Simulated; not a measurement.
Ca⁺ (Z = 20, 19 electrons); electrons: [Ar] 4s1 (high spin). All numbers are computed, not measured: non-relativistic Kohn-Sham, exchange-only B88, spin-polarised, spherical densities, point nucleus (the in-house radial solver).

```
Z 20
configuration [Ar] 4s1
relativity non-relativistic
functional b88,
spin polarised
nucleus point
```

Wanted: the radial probability densities P² of 2p up and 3s up.

2p up: outer maximum at 0.247 bohr, ⟨r⟩ = 0.329 bohr, 0 nodes, eigenvalue −340.4 eV; 3s up: outer maximum at 0.998 bohr, ⟨r⟩ = 1.16 bohr, 2 nodes, eigenvalue −52.3 eV.

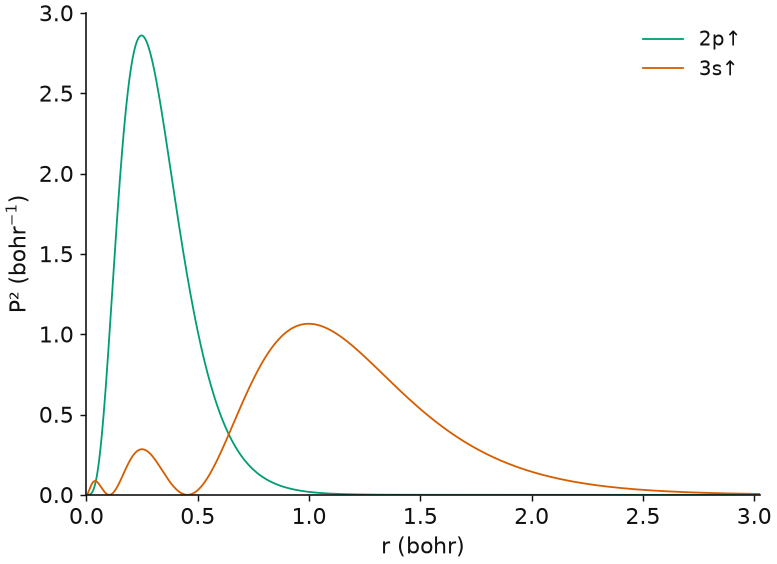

The run behind this needed 0.2 s of wall time on one thread (processor not recorded).
